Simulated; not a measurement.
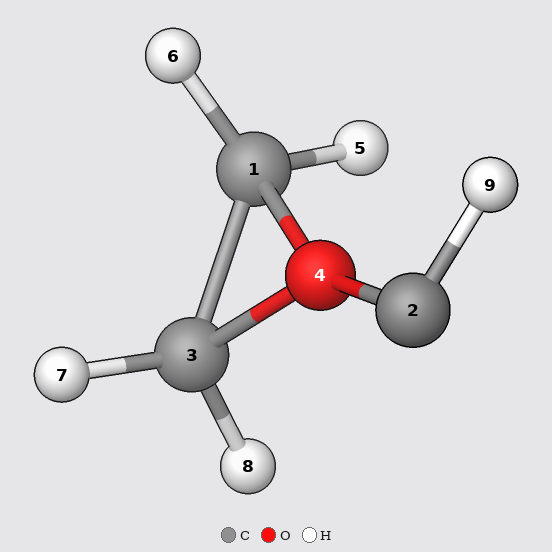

The atoms are numbered. State: charge +1, singlet. The computed structure is the end point of a PBE0-D4/def2-TZVP optimisation. No frequency run is at hand to confirm it as a minimum.

List the bonds and their lengths.

| bond | length (Å) |
| --- | --- |
| C1–C3 | 1.490 |
| C1–O4 | 1.526 |
| C1–H5 | 1.084 |
| C1–H6 | 1.084 |
| C2–O4 | 1.332 |
| C2–H9 | 1.110 |
| C3–O4 | 1.450 |
| C3–H7 | 1.085 |
| C3–H8 | 1.085 |

Timing: the PBE0-D4/def2-TZVP run behind this (9 atoms in its input) needed 32 s (wall time) on 2 threads of Arm Neoverse V1. The host was shared with other jobs. The program was a development build.
